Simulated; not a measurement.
# Mo2CCl2 MXene bilayer, AB: dipole of the cell against applied field, fitted and tested on a withheld row

System: Mo2CCl2 MXene bilayer, AB, 4 Cl, 4 Mo and 2 C in the cell. Cell as run: a = 3.331, b = 3.331, c = 32.230 Å, angles 90.0, 90.0, 120.0°, 10 atoms. From the study “Mo2CCl2 MXene bilayer (AB) in a perpendicular field”.

Method: plane-wave DFT, PBE-D3(BJ), built-in PAW; response to a field along the normal, atoms held. The program's warnings: xc potential rough in thin density. There is no gap over 0.03 eV, with or without the field. The main runs have no spin polarisation; a magnetic state could lie lower and would change these results. Spin-orbit coupling is left out, which matters for the bands of elements this heavy.

Results; the value marked ? is withheld:

| applied field (V/Å) | dipole of the cell (e·Å) |
| --- | --- |
| -0.25 | -0.2083 |
| -0.03 | -0.0250 |
| 0 | 0.0000 |
| 0.03 | 0.0250 |
| 0.15 | ? |
| 0.25 | 0.2083 |

Choose a law, fit it, and give the withheld dipole of the cell (applied field = 0.15 V/Å).

**Law.** In a weak field the induced dipole is proportional to the field, so the points should lie on a straight line whose intercept is the permanent dipole. In symbols, p = c0 + c1 F, with dipole of the cell in e·Å.

**Fit.** Least squares on 5 rows: the means are 0 for F and 0 for the value; the sums about the means are Sxx = 0.1268 and Sxy = 0.10565. So c1 = Sxy/Sxx = 0.833202 and c0 = 0 − c1 × 0 = 0.

| applied field (V/Å) | computed | fit | computed − fit |
| --- | --- | --- | --- |
| -0.25 | -0.2083 | -0.20830 | 0.00000 |
| -0.03 | -0.0250 | -0.02500 | 0.00000 |
| 0 | 0.0000 | 0.00000 | 0.00000 |
| 0.03 | 0.0250 | 0.02500 | 0.00000 |
| 0.25 | 0.2083 | 0.20830 | 0.00000 |

The slope, 0.833 e Å²/V, is the response of the cell; times 14.40 eV Å it is a polarisability volume α of 12 Å³. Over the cell's area of 9.609 Å², 4πα/A = 15.7 Å, which in a slab model is d (1 − 1/ε).

**Prediction.** At applied field = 0.15 V/Å the law predicts 0.12498 e·Å. The computed value is 0.1250 e·Å, within one unit of its last digit of the prediction. The row lies between fitted rows, so this is an interpolation. The miss is of the size of the rounding of the printed values.

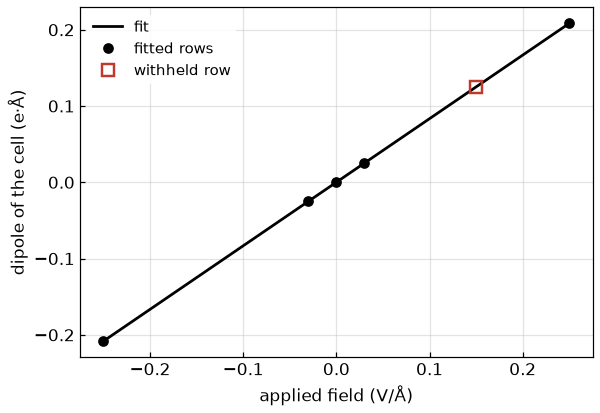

The rows, the fitted law and the withheld row.

Wall times in the study that this comes from, which may hold more runs than are used here (PBE-D3(BJ), Mo2CCl2, 10 atoms, k-mesh 18×18×1, cutoff 420 eV), all on 4 threads of Arm Neoverse V1, shared host:

| run | runs | wall time |
| --- | --- | --- |
| SCF, bands and DOS | 2 | 62 to 70 s each |
| SCF and bands | 4 | 46 to 47 s each |

[Hosts, paths, dates, database ids (printed as entryN), source tags and the programs' standing remarks are cut or masked in the printed files.]

[Maps of the electrostatic potential energy from the program leave out the sawtooth potential of an applied field or a dipole correction, so their vacuum need not be flat; planar profiles and work functions include it.]
